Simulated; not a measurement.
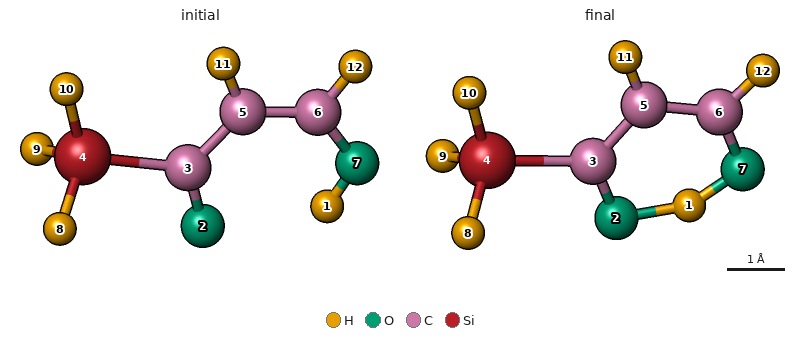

The structure of C3H6O2Si before (left) and after (right) a relaxation, at one scale.

Style: ball-and-stick. Shown at a tilt.

The run was meant to prepare an end point of a later path (reaction) calculation, from a guessed geometry; whether the relaxed structure still is that end point isn't judged here.

All numbers below come from UKS LDA/6-31G.

Input
```yaml
crystal:
  periodic: [false, false, false]
  atoms:
    - { symbol: H, position_ang: [0.137165, -0.673738, -2.584835] }
    - { symbol: O, position_ang: [0.317441, -1.543618, -0.520267] }
    - { symbol: C, position_ang: [0.116096, -0.487231, 0.152317] }
    - { symbol: Si, position_ang: [0.135249, -0.717588, 2.080418] }
    - { symbol: C, position_ang: [-0.143066, 0.798398, -0.429616] }
    - { symbol: C, position_ang: [-0.212049, 1.080937, -1.763609] }
    - { symbol: O, position_ang: [-0.056416, 0.263914, -2.817507] }
    - { symbol: H, position_ang: [1.449498, -1.376454, 2.435905] }
    - { symbol: H, position_ang: [-0.997401, -1.6596, 2.430305] }
    - { symbol: H, position_ang: [-0.023194, 0.570715, 2.873534] }
    - { symbol: H, position_ang: [-0.305037, 1.642032, 0.252025] }
    - { symbol: H, position_ang: [-0.418487, 2.102232, -2.108668] }
magnetization:
  spin_polarized: true
basis:
  gaussian: { orbitals: "6-31G" }
hamiltonian:
  xc: lda
relax:
  f_tol: 0.03
  max_steps: 50
```

Run as
```bash
dft run input.yaml --threads 2 --pin off --max-ram 3072MiB --backend cpu --events-out ev --progress --plain --runs-dir out
```

**Describe what moved and what it gained.**

H1 moves most after the best rigid fit: 0.69 Å. By element the largest moves are H 0.69 Å, O 0.28 Å, C 0.14 Å, Si 0.12 Å. Near-neighbour distances that change, for instance: H1–O2 2.248 → 1.315 Å, H1–O7 0.985 → 1.155 Å, O2–C3 1.268 → 1.305 Å, C6–O7 1.343 → 1.314 Å. Among the angles between lasting bonds that change: H1–O7–C6 114.6° → 104.9°, C3–C5–C6 126.2° → 117.8°, C5–C6–O7 129.4° → 121.6°. After 9 geometry steps the energy has fallen by 41.1 kJ/mol. The largest force component goes from 0.71 to 0.015 eV/Å.

Time and hardware: the LDA/6-31G relaxation behind this (12 atoms in its input) took 22 s (wall time) on 2 threads of Arm Neoverse V1, with a peak memory of 0.17 GiB. The host was shared with other jobs. The program was a development build.
